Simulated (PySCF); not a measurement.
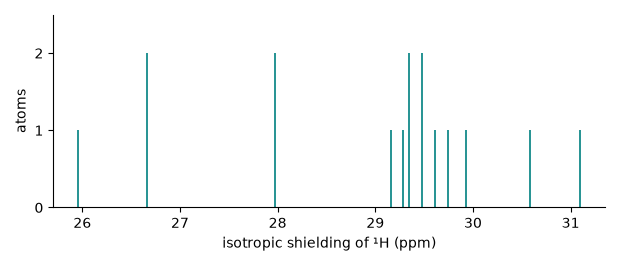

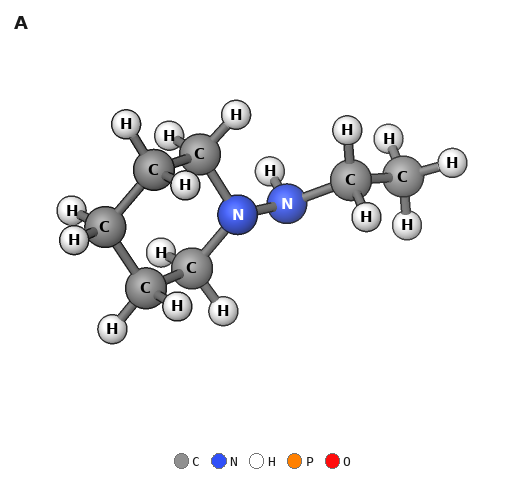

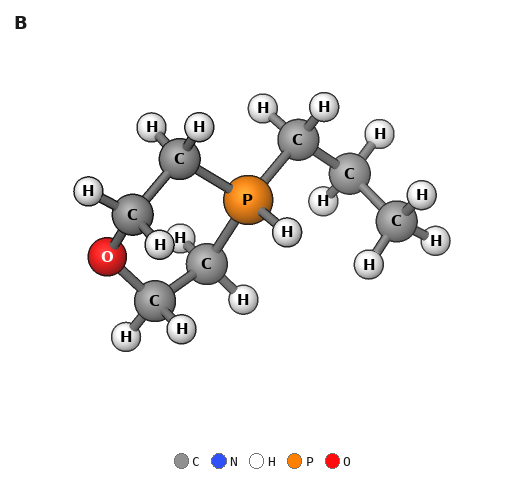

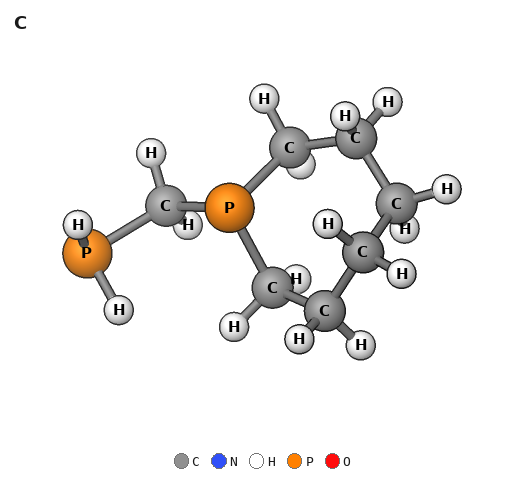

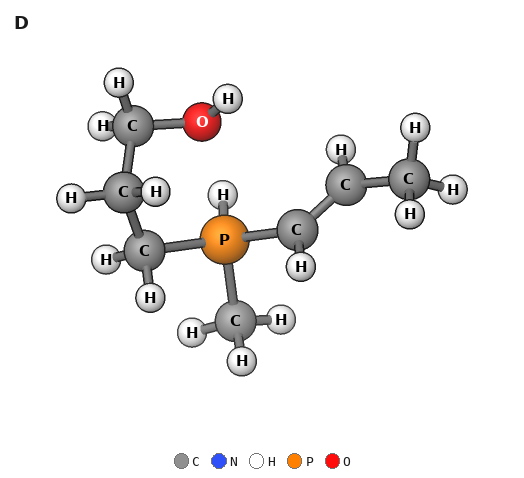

The sticks are computed shieldings of one of the molecules, for one fixed geometry (GFN2-xTB) with near-equal lines merged to their mean. Low shielding means a high chemical shift. Method: GIAO PBE0/pcSseg-1 NMR shielding, non-relativistic, gas phase (PySCF 2.14.0).

**Match the spectrum to a structure.**

B, `CCC[PH+]1CCOCC1`. Its 16 H atoms give lines at 25.96, 26.66 (2 atoms), 27.97 (2 atoms), 29.16, 29.28, 29.35 (2 atoms), 29.47 (2 atoms), 29.61, 29.75, 29.93, 30.59, 31.10 ppm.

The geometry is semi-empirical. Around P such bond lengths and angles can be off by a tenth of an ångström or more and by several degrees, and values that hang on the shape move with them.

Time and hardware: 4 timed runs behind this (PBE0/pcSseg-1 NMR shielding; inputs of 25 atoms) needed 2.3 to 3.2 min of wall time each, on one thread (processor not recorded).
